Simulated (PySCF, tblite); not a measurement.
# C6H12B2: geometry, infrared bands and NMR shifts

Aim: predict the infrared bands and NMR shifts of C6H12B2 (`C=C/C(C)=C/BBC`).

Computed with tblite 0.8.0 and PySCF 2.14.0, with density-fitted response routines of our own, on a single molecule in the gas phase. Atoms count from 0, in the outputs and in this text.

## 1. The molecule as given

20 atoms, charge 0, multiplicity 1; geometry from: force field or distance geometry start.

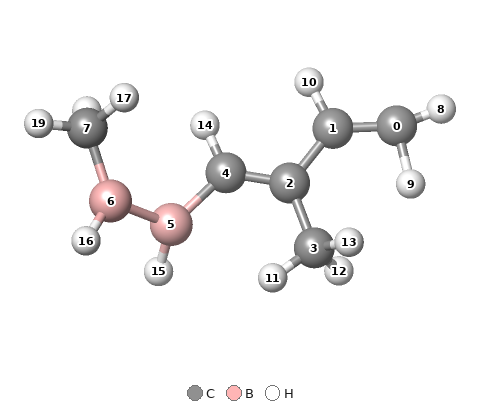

The starting geometry (carbon grey, boron pink, hydrogen white), atoms numbered; sticks join atoms by distance.

## 2. Relaxing the molecule with GFN2-xTB

Job settings and geometry (Å):

```
{"job": {"kind": "relax", "xc": "GFN2-xTB", "basis": "xTB"}, "charge": 0, "multiplicity": 1}
C     -2.898700    -0.794500     1.788700
C     -1.747000    -0.272100     1.480800
C     -0.761400    -0.692600     0.486700
C     -0.994500    -1.829700    -0.447500
C      0.352900     0.001600     0.400300
B      1.518700    -0.264100    -0.624700
B      2.089400     1.049000    -1.528000
C      2.106700     2.447100    -0.831500
H     -3.763500    -0.938500     2.223000
H     -2.937200    -1.764700     0.968400
H     -1.465200     0.590500     2.124300
H     -0.184600    -1.852100    -1.185200
H     -0.968300    -2.766200     0.193000
H     -1.962000    -1.726700    -0.964900
H      0.576000     0.861400     1.071700
H      2.274800    -1.195300    -0.568900
H      2.522800     0.837600    -2.586000
H      1.049400     2.850400    -0.864900
H      2.401000     2.350000     0.233800
H      2.785500     3.119500    -1.372200
```

The run is started by

```sh
$ OMP_NUM_THREADS=1 python probes_run.py task.json out
```

One launch serves the whole session: the jobs run in the order shown.

What it wrote:

```text
step      E/eV     max force
  0    -578.67615    7.826
  1    -579.66090    4.398
  2    -579.77660    4.162
  3    -580.01636    1.307
  4    -580.09706    1.010
  5    -580.20673    0.619
  6    -580.24095    0.596
  7    -580.29750    0.458
  8    -580.33514    0.556
  9    -580.36159    0.326
 10    -580.37354    0.266
 11    -580.38733    0.284
 12    -580.40163    0.268
 13    -580.41262    0.253
 14    -580.42057    0.243
 15    -580.42792    0.200
 16    -580.43421    0.210
 17    -580.43952    0.196
 18    -580.44433    0.184
 19    -580.44959    0.213
 20    -580.45581    0.194
 21    -580.46261    0.224
 22    -580.46944    0.202
 23    -580.47607    0.186
 24    -580.48208    0.206
 25    -580.48694    0.173
 26    -580.49046    0.168
 27    -580.49297    0.156
 28    -580.49517    0.140
 29    -580.49765    0.127
 30    -580.50060    0.139
 31    -580.50373    0.136
 32    -580.50661    0.108
 33    -580.50895    0.116
 34    -580.51087    0.103
 35    -580.51267    0.101
 36    -580.51443    0.118
 37    -580.51612    0.096
 38    -580.51768    0.086
 39    -580.51916    0.095
 40    -580.52082    0.107
 41    -580.52307    0.128
 42    -580.52629    0.135
 43    -580.53009    0.134
 44    -580.53313    0.123
 45    -580.53533    0.104
 46    -580.53712    0.118
 47    -580.53899    0.116
 48    -580.54081    0.088
 49    -580.54267    0.070
 50    -580.54362    0.082
 51    -580.54455    0.081
 52    -580.54532    0.071
 53    -580.54613    0.066
 54    -580.54727    0.082
 55    -580.54863    0.089
 56    -580.55013    0.085
 57    -580.55172    0.084
 58    -580.55343    0.093
 59    -580.55524    0.092
 60    -580.55706    0.081
 61    -580.55897    0.107
 62    -580.56113    0.105
 63    -580.56359    0.128
 64    -580.56486    0.137
 65    -580.56727    0.103
 66    -580.56841    0.063
 67    -580.56961    0.060
 68    -580.57017    0.065
 69    -580.57131    0.063
 70    -580.57198    0.069
 71    -580.57260    0.052
 72    -580.57319    0.059
 73    -580.57397    0.057
 74    -580.57469    0.049
 75    -580.57515    0.042
 76    -580.57546    0.037
 77    -580.57572    0.035
 78    -580.57596    0.032
 79    -580.57616    0.037
 80    -580.57634    0.031
 81    -580.57651    0.028
 82    -580.57669    0.027
 83    -580.57690    0.026
 84    -580.57712    0.034
 85    -580.57738    0.037
 86    -580.57764    0.041
 87    -580.57789    0.038
 88    -580.57812    0.035
 89    -580.57836    0.041
 90    -580.57866    0.046
 91    -580.57899    0.052
 92    -580.57929    0.044
 93    -580.57952    0.034
 94    -580.57970    0.036
 95    -580.57985    0.037
 96    -580.57998    0.029
 97    -580.58008    0.023
 98    -580.58018    0.027
 99    -580.58029    0.031
100    -580.58042    0.034
101    -580.58058    0.029
102    -580.58073    0.026
103    -580.58084    0.030
104    -580.58094    0.031
105    -580.58105    0.027
106    -580.58118    0.025
107    -580.58130    0.020
108    -580.58138    0.018
109    -580.58144    0.018
110    -580.58150    0.020
111    -580.58160    0.022
112    -580.58170    0.025
113    -580.58178    0.023
114    -580.58185    0.020
115    -580.58193    0.020
116    -580.58205    0.025
117    -580.58219    0.027
118    -580.58230    0.025
119    -580.58239    0.026
120    -580.58251    0.031
121    -580.58272    0.034
122    -580.58303    0.037
123    -580.58343    0.048
124    -580.58382    0.051
125    -580.58415    0.040
126    -580.58437    0.028
127    -580.58450    0.019
128    -580.58458    0.019
129    -580.58463    0.022
130    -580.58470    0.022
131    -580.58478    0.021
132    -580.58487    0.022
133    -580.58499    0.034
134    -580.58516    0.042
135    -580.58546    0.045
136    -580.58588    0.054
137    -580.58633    0.064
138    -580.58675    0.054
139    -580.58710    0.058
140    -580.58750    0.053
141    -580.58791    0.059
142    -580.58835    0.034
143    -580.58846    0.030
144    -580.58856    0.021
145    -580.58864    0.026
146    -580.58873    0.024
147    -580.58881    0.021
148    -580.58885    0.018
149    -580.58888    0.011
150    -580.58890    0.012
151    -580.58893    0.012
152    -580.58895    0.012
153    -580.58897    0.008
```

Along the way: (not every step is listed)

| step | energy from step 0 (eV) | largest force (eV/Å) |
| --- | --- | --- |
| 0 | 0.0000 | 7.8262 |
| 1 | -0.9847 | 4.3979 |
| 2 | -1.1005 | 4.1618 |
| 3 | -1.3402 | 1.3073 |
| 4 | -1.4209 | 1.0100 |
| 5 | -1.5306 | 0.6186 |
| 6 | -1.5648 | 0.5960 |
| 7 | -1.6214 | 0.4585 |
| 8 | -1.6590 | 0.5556 |
| 22 | -1.7933 | 0.2019 |
| 36 | -1.8383 | 0.1183 |
| 50 | -1.8675 | 0.0819 |
| 64 | -1.8887 | 0.1370 |
| 78 | -1.8998 | 0.0319 |
| 92 | -1.9031 | 0.0439 |
| 106 | -1.9050 | 0.0254 |
| 120 | -1.9064 | 0.0309 |
| 134 | -1.9090 | 0.0420 |
| 148 | -1.9127 | 0.0176 |
| 149 | -1.9127 | 0.0108 |
| 150 | -1.9127 | 0.0121 |
| 151 | -1.9128 | 0.0118 |
| 152 | -1.9128 | 0.0116 |
| 153 | -1.9128 | 0.0082 |

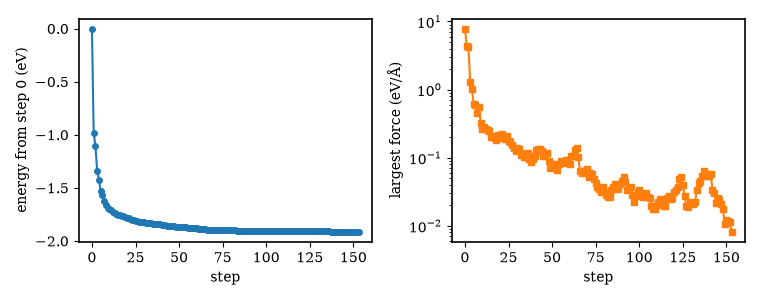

Energy and largest force along the relaxation.

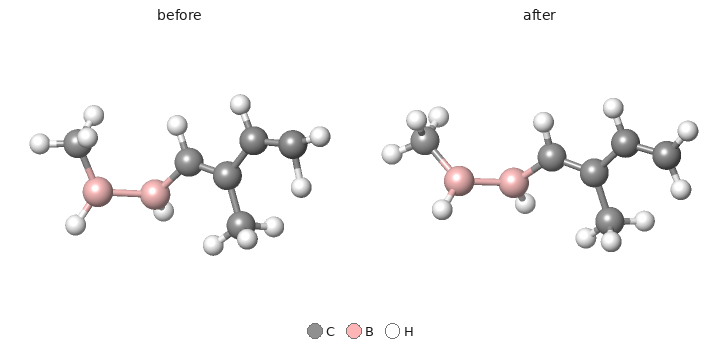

The geometry before (left) and after (right).

Distances of close pairs at the start and the end, largest changes first:

| bond | before (Å) | after (Å) | change (Å) |
| --- | --- | --- | --- |
| C0–H9 | 1.271 | 1.076 | -0.195 |
| C0–H8 | 0.978 | 1.077 | +0.099 |
| B5–B6 | 1.693 | 1.636 | -0.057 |
| C3–H12 | 1.135 | 1.089 | -0.046 |
| C7–H17 | 1.132 | 1.091 | -0.041 |
| C2–C4 | 1.316 | 1.350 | +0.034 |
| C4–B5 | 1.575 | 1.545 | -0.030 |
| C0–C1 | 1.302 | 1.330 | +0.029 |

The end geometry stands in the next job.

## 3. Harmonic vibrations with GFN2-xTB

Job settings and geometry (Å):

```
{"job": {"kind": "ir", "xc": "GFN2-xTB", "basis": "xTB"}, "charge": 0, "multiplicity": 1}
C     -3.011981    -1.284258     1.649907
C     -1.951168    -0.505502     1.454576
C     -0.866593    -0.752480     0.518530
C     -0.912303    -2.017140    -0.284500
C      0.115281     0.159613     0.357792
B      1.339546     0.099998    -0.582731
B      1.808163     1.380128    -1.486469
C      2.748851     2.530765    -0.940010
H     -3.767154    -1.030839     2.374672
H     -3.174631    -2.195575     1.101100
H     -1.856917     0.404362     2.035916
H      0.014564    -2.152986    -0.833235
H     -1.075600    -2.875109     0.365699
H     -1.730136    -1.978473    -1.003712
H      0.006006     1.070291     0.942863
H      1.948543    -0.909896    -0.611154
H      1.460418     1.520549    -2.604316
H      2.153935     3.440833    -0.849182
H      3.197653     2.338664     0.031765
H      3.548374     2.767734    -1.640547
```

What it wrote:

```text
mode    cm-1     km/mol
  1      36.3      3.04
  2      53.3      2.42
  3      72.5      0.97
  4      78.4      0.48
  5     138.1      0.74
  6     157.5      4.06
  7     169.5      0.43
  8     261.7      4.42
  9     274.5      8.49
 10     328.0      7.92
 11     406.3      5.94
 12     430.5      5.99
 13     505.3      0.51
 14     625.4     18.69
 15     646.3     13.07
 16     673.4     50.11
 17     710.2     14.34
 18     799.6     78.29
 19     826.1     24.22
 20     846.3     11.33
 21     868.4     25.20
 22     883.1     16.18
 23     961.6     15.29
 24     989.5     20.51
 25    1002.6      0.90
 26    1006.5     20.24
 27    1034.1     11.38
 28    1045.7     19.32
 29    1078.6     18.38
 30    1122.5     35.56
 31    1196.2      4.70
 32    1303.9      7.57
 33    1339.2      1.73
 34    1369.6      8.72
 35    1396.7     10.19
 36    1414.6      1.88
 37    1476.5      5.28
 38    1486.3      9.23
 39    1486.8      1.73
 40    1499.6      2.65
 41    1603.4     24.83
 42    1657.1      8.57
 43    2539.9    142.42
 44    2560.8    152.78
 45    2988.0     15.36
 46    2989.2     51.85
 47    3001.1     27.08
 48    3012.1     42.43
 49    3019.7     23.87
 50    3030.4     38.07
 51    3039.7     50.45
 52    3062.6     14.75
 53    3108.4     22.16
 54    3132.1     48.77
```

The strongest bands and the atoms that carry them (share of the mass-weighted mode):

| cm⁻¹ | km/mol | atoms |
| --- | --- | --- |
| 673 | 50.1 | H15 40 %, B5 30 % |
| 800 | 78.3 | H19 27 %, B6 15 %, B5 14 %, C7 14 % |
| 2540 | 142.4 | H15 92 % |
| 2561 | 152.8 | H16 92 % |
| 2989 | 51.9 | H17 46 %, H14 42 % |
| 3012 | 42.4 | H19 84 % |
| 3040 | 50.5 | H10 91 % |
| 3132 | 48.8 | H9 66 %, H8 24 % |

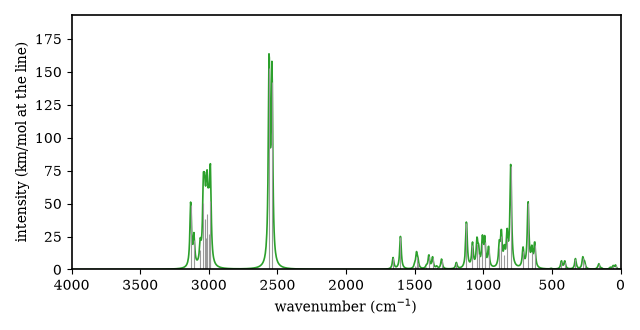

The infrared spectrum from these modes, unscaled. Lines are broadened to a width of 14 cm⁻¹ (Lorentzian).

## 4. Nuclear shieldings: PBE0/pcSseg-1

The job, as its differences from that of step 3:

```diff
@@ -1,2 +1,2 @@
-{"job": {"kind": "ir", "xc": "GFN2-xTB", "basis": "xTB"}, "charge": 0, "multiplicity": 1}
+{"job": {"kind": "nmr", "xc": "PBE0", "basis": "pcSseg-1"}, "charge": 0, "multiplicity": 1}
 C     -3.011981    -1.284258     1.649907
```

Level: GIAO PBE0/pcSseg-1 NMR shielding, non-relativistic, gas phase.

What it wrote:

```text
coarse grid: 16128 points
cycle   1  E = -284.9741549646  dE =  6.930e-01  |g| = 4.679e-01  |ddm| = 3.947e+00
cycle   2  E = -284.9738677101  dE =  2.873e-04  |g| = 4.844e-01  |ddm| = 9.035e-01
cycle   3  E = -285.0362271596  dE = -6.236e-02  |g| = 8.387e-02  |ddm| = 4.957e-01
cycle   4  E = -285.0377333235  dE = -1.506e-03  |g| = 3.995e-02  |ddm| = 1.109e-01
cycle   5  E = -285.0381572097  dE = -4.239e-04  |g| = 8.331e-03  |ddm| = 4.397e-02
cycle   6  E = -285.0381786933  dE = -2.148e-05  |g| = 1.728e-03  |ddm| = 1.051e-02
cycle   7  E = -285.0381794311  dE = -7.378e-07  |g| = 4.105e-04  |ddm| = 1.909e-03
final grid: 154128 points
cycle   8  E = -285.0834110258  dE = -5.203e-05  |g| = 8.806e-03  |ddm| = 4.105e-02
cycle   9  E = -285.0834087185  dE =  2.307e-06  |g| = 9.390e-03  |ddm| = 1.706e-02
cycle  10  E = -285.0834320509  dE = -2.333e-05  |g| = 1.273e-03  |ddm| = 9.056e-03
cycle  11  E = -285.0834324686  dE = -4.178e-07  |g| = 3.331e-04  |ddm| = 1.436e-03
cycle  12  E = -285.0834324943  dE = -2.564e-08  |g| = 9.664e-05  |ddm| = 3.188e-04
cycle  13  E = -285.0834324967  dE = -2.403e-09  |g| = 2.536e-05  |ddm| = 1.016e-04
cycle  14  E = -285.0834324968  dE = -1.227e-10  |g| = 1.223e-05  |ddm| = 3.541e-05
converged SCF energy = -285.0834324968

GIAO shielding tensors (ppm)
atom      isotropic    diamagn.    paramagn.     s11        s22        s33       span
  0 C       64.194     253.655    -189.461    -43.016     65.420    170.177    213.192
  1 C       36.632     253.099    -216.466    -72.681     44.656    137.922    210.603
  2 C       31.616     260.964    -229.348    -68.387      2.988    160.247    228.634
  3 C      167.469     249.629     -82.160    153.817    163.868    184.722     30.905
  4 C       42.319     258.892    -216.573    -53.143     38.454    141.645    194.788
  5 B        9.576     194.165    -184.589    -94.624     -0.283    123.634    218.258
  6 B       -4.823     196.498    -201.321   -117.927    -23.309    126.766    244.693
  7 C      172.769     251.512     -78.743    141.550    173.234    203.522     61.972
  8 H       26.157      27.678      -1.521     24.358     25.191     28.921      4.563
  9 H       26.093      31.650      -5.557     23.407     24.771     30.100      6.693
 10 H       25.003      33.009      -8.006     22.791     23.632     28.587      5.796
 11 H       29.468      32.430      -2.961     25.102     28.832     34.472      9.370
 12 H       29.698      30.709      -1.011     25.528     28.620     34.946      9.418
 13 H       29.925      31.127      -1.202     26.478     27.739     35.558      9.080
 14 H       24.919      35.957     -11.038     20.742     24.603     29.411      8.669
 15 H       22.158      31.445      -9.286     11.880     25.068     29.528     17.648
 16 H       22.145      31.251      -9.106     11.590     26.143     28.703     17.113
 17 H       30.846      29.630       1.216     26.864     29.023     36.651      9.787
 18 H       29.968      31.658      -1.690     27.373     29.133     33.399      6.026
 19 H       30.343      26.647       3.696     26.618     28.093     36.318      9.701
```

It took 1.8 min on 1 thread of Intel Xeon at 2.50GHz, shared host; peak memory 0.9 GiB.

Shifts follow as δ = σ(reference) − σ, with reference shieldings (ppm) from runs at the same level and on the same kind of geometry: 1H TMS 31.72, 13C TMS 186.9, 11B BF3·OEt2 100.1. The references are single molecules in the gas phase. Atoms listed in one row are averaged.

| atoms | environment | σ (ppm) | δ (ppm) | δ scaled to CDCl3 |
| --- | --- | --- | --- | --- |
| C2 | fully substituted alkene carbon | 31.6 | 155.3 | 149.7 |
| C1 | alkene CH | 36.6 | 150.3 | 144.8 |
| C4 | alkene CH | 42.3 | 144.6 | 139.2 |
| C0 | terminal =CH2 carbon | 64.2 | 122.7 | 117.9 |
| C3 | allylic methyl carbon | 167.5 | 19.5 | 17.1 |
| C7 | methyl carbon bonded to B | 172.8 | 14.2 | 11.9 |
| H16 | hydrogen on a boron bonded to C, B | 22.15 | 9.57 | – |
| H15 | hydrogen on a boron bonded to C, B | 22.16 | 9.56 | – |
| H14 | hydrogen on an alkene CH | 24.92 | 6.80 | 6.51 |
| H10 | hydrogen on an alkene CH | 25.00 | 6.71 | 6.43 |
| H9 | hydrogen on a terminal =CH2 carbon | 26.09 | 5.62 | 5.41 |
| H8 | hydrogen on a terminal =CH2 carbon | 26.16 | 5.56 | 5.35 |
| H11, H12, H13 | hydrogen on an allylic methyl carbon | 29.70 | 2.02 | 2.01 |
| H17, H18, H19 | hydrogen on a methyl carbon bonded to B | 30.39 | 1.33 | 1.36 |
| B6 | boron bonded to C, B, H | -4.8 | 104.9 | – |
| B5 | boron bonded to C, B, H | 9.6 | 90.5 | – |

The scaled column applies a straight-line fit of computed shieldings to shifts measured in CDCl3 (root-mean-square error 0.16 ppm for H, 1.9 ppm for C).

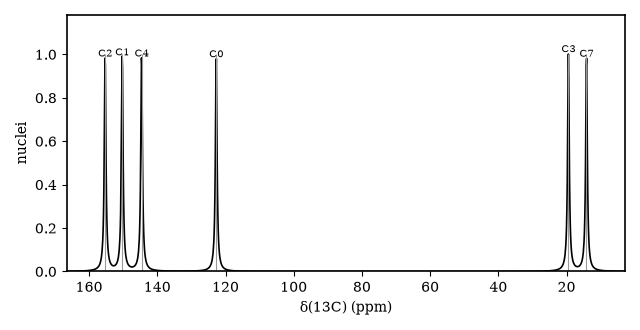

13C lines at the computed shifts, without couplings. Lines are broadened to a width of 0.56 ppm (Lorentzian).

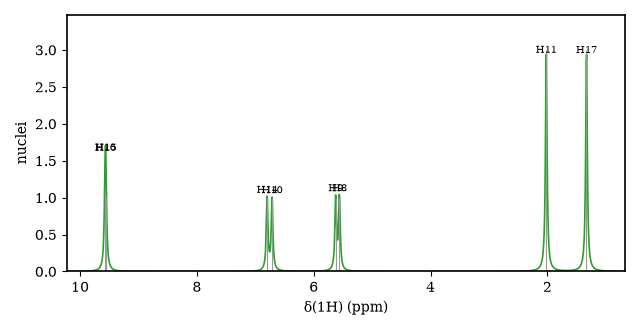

1H lines at the computed shifts, without couplings. Lines are broadened to a width of 0.03 ppm (Lorentzian).

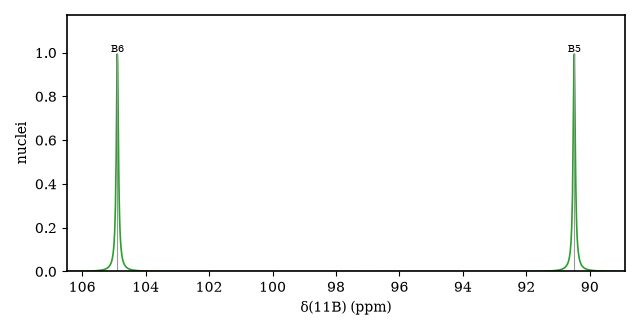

11B lines at the computed shifts, without couplings. Lines are broadened to a width of 0.08 ppm (Lorentzian).

Charges from the same density, by scheme (e):

| atoms | Mulliken | IAO | Hirshfeld | ESP fit |
| --- | --- | --- | --- | --- |
| C0 | -0.13 | -0.31 | -0.09 | -0.32 |
| C1 | -0.14 | -0.14 | -0.05 | -0.26 |
| C2 | -0.35 | 0.06 | 0.03 | 0.30 |
| C3 | -0.16 | -0.43 | -0.12 | -0.51 |
| C4 | -0.24 | -0.27 | -0.12 | -0.41 |
| B5 | 0.17 | 0.00 | 0.08 | 0.17 |
| B6 | 0.08 | 0.07 | 0.11 | 0.29 |
| C7 | -0.52 | -0.56 | -0.19 | -0.48 |

IAO charges:

C0 -0.31; C1 -0.14; C2 0.06; C3 -0.43; C4 -0.27; B5 0.00; B6 0.07; C7 -0.56; H8 0.16; H9 0.15; H10 0.14; H11 0.15; H12 0.15; H13 0.16; H14 0.14; H15 0.03; H16 0.02; H17 0.17; H18 0.14; H19 0.16

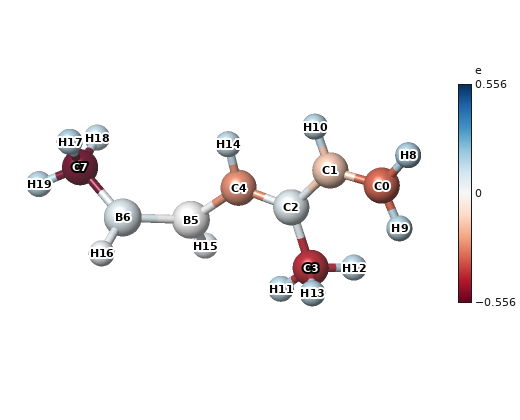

IAO charges, as colours on the atoms.

Mayer bond orders: C0–C1 1.91, C1–C2 1.11, C2–C3 1.08, C2–C4 1.77, C4–B5 1.01, B5–B6 1.06, B6–C7 1.03.

The fields below are evaluated on a grid from the run's orbitals.

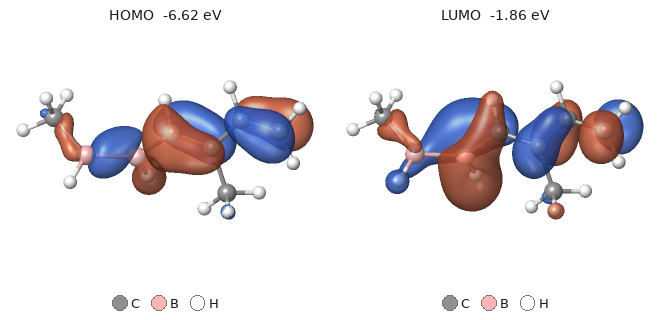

Frontier orbitals at PBE0/pcSseg-1; each surface holds 70 % of the orbital's density, blue and red mark the sign.

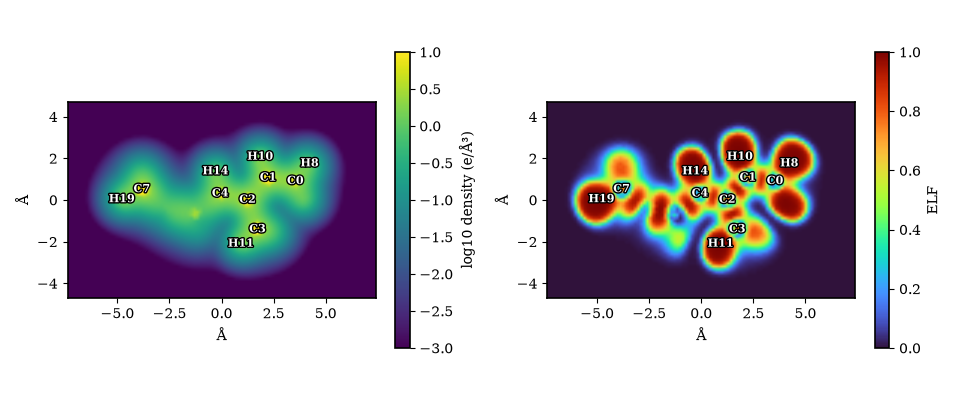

Density (left) and ELF (right) in a plane through or near 11 of the atoms.

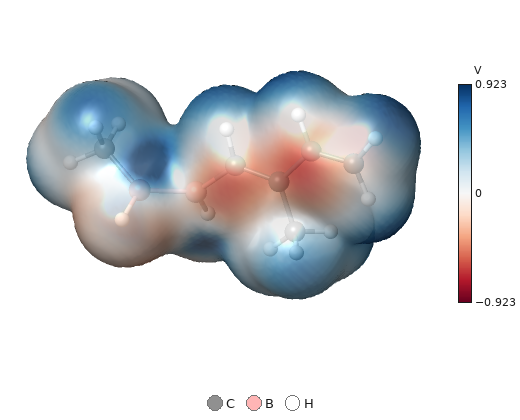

The potential that a unit positive charge feels on the 0.002 e/bohr³ surface, from -0.61 V near C4 to 0.92 V near B6.

## 5. Summary of results

| quantity | value |
| --- | --- |
| strongest single infrared mode (GFN2-xTB) | 2561 cm⁻¹, 153 km/mol |
| zero-point energy (GFN2-xTB) | 101.1 kcal/mol |
| 13C shifts against TMS (PBE0/pcSseg-1) | 155.3, 150.3, 144.6, 122.7, 19.5, 14.2 ppm |
| 1H shifts against TMS (PBE0/pcSseg-1, means over atoms taken as alike) | 9.57, 9.56, 6.80, 6.71, 5.62, 5.56, 2.02, 1.33 ppm |
| 11B shifts against BF3·OEt2 (PBE0/pcSseg-1) | 104.9, 90.5 ppm |
| surface potential, least and greatest | -0.61 V and 0.92 V |

In words: Over 153 steps the energy fell by 1.913 eV; of the close pairs, C0–H9 changed most, 1.271 to 1.076 Å. No mode is imaginary among the 54: a minimum at this level. The strongest single mode, at 2561 cm⁻¹, moves mainly H16. GFN2-xTB is a fitted tight-binding method: band positions and strengths are rough. Its intensities can rank the bands wrongly. At PBE0/pcSseg-1: The widest tensor belongs to B6: span 245 ppm, with a paramagnetic part of -201 ppm. At PBE0/pcSseg-1, counted by nearest atom on the grid, the HOMO lies on C4 24 %; C0, C2 about 17 % each, the LUMO on B5 29 %; C2 15 %.
